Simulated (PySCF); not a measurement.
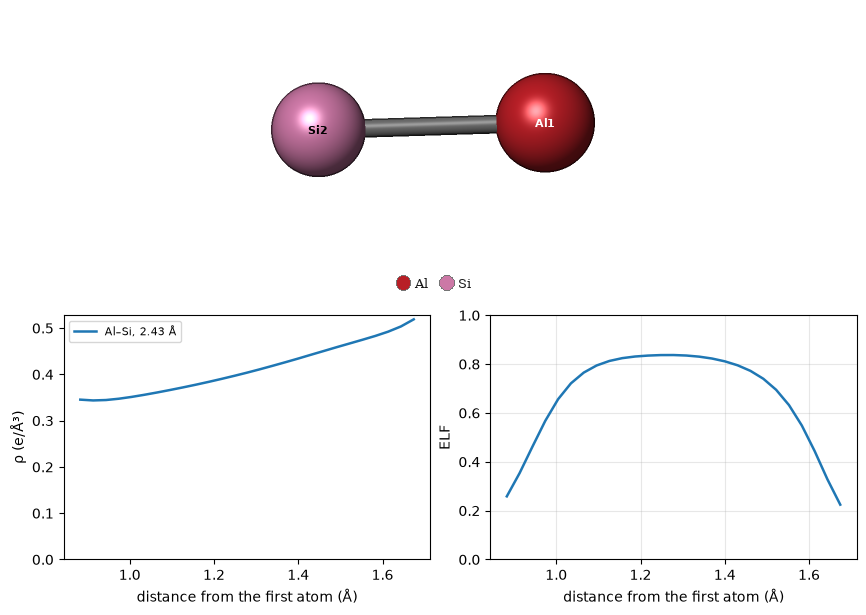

Figure 1: AlSi (quartet). Electron density and ELF along straight lines between neighbouring atoms. The curves leave out the atomic cores. The structure is drawn too.

All numbers below come from PySCF, PBE0/jorge-DZP-DKH, spin-free X2C-1e, Gaussian nucleus, at a bond length of 2.435 Å.

### What can be read from the curves?

Al–Si (2.43 Å): the density is about 0.39 e/Å³ at the midpoint, with its minimum of 0.34 e/Å³ about 0.9 Å from Al; the ELF peaks at about 0.85 in the valence shell of Si, 1.2 Å from its nucleus, and is about 0.85 at the midpoint.
